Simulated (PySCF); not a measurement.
**GaAs (charge −1, doublet): density, localisation and related maps**

```xyz
2

Ga    0.0000    0.0000   -1.1599
As    0.0000    0.0000    1.0671
```

Computed with PBE0/def2-TZVPPD, non-relativistic Hamiltonian with scalar-relativistic core potentials where named, at a bond length of 2.227 Å in PySCF 2.14.0.

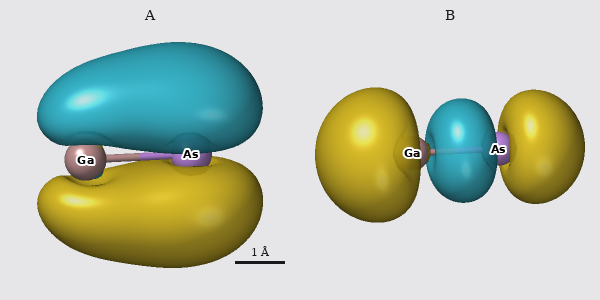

Figure 1. Two frontier α-spin orbitals, each drawn at the value that holds 80 % of its norm (yellow and cyan are the two phases), in no order; of a degenerate pair one member is drawn.

### Label each orbital by symmetry, say whether it is occupied, and order them by energy.

Orbital B: σ, occupied in this spin, −0.94 eV; shared between the atoms (Ga 55 %, As 45 %).
Orbital A: π, occupied in this spin, −0.37 eV; mainly on As (65 %).

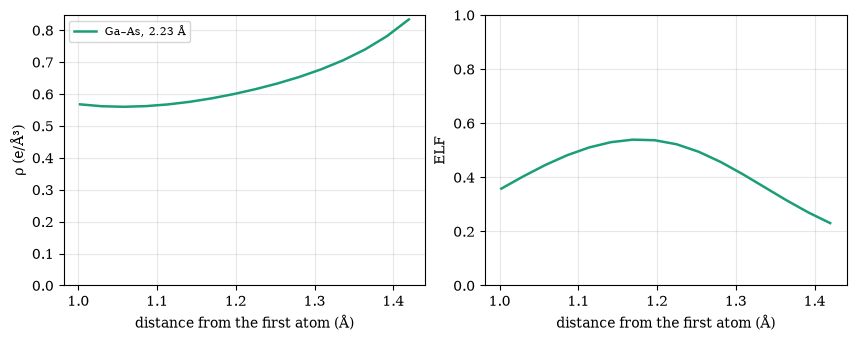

Figure 2. Total electron density and electron localisation function along straight lines between neighbouring atoms. The curves leave out the atomic cores.

### What can be read from the curves?

Ga–As (2.23 Å): ρ at the midpoint is about 0.57 e/Å³; the ELF reaches about 0.55 near the midpoint.
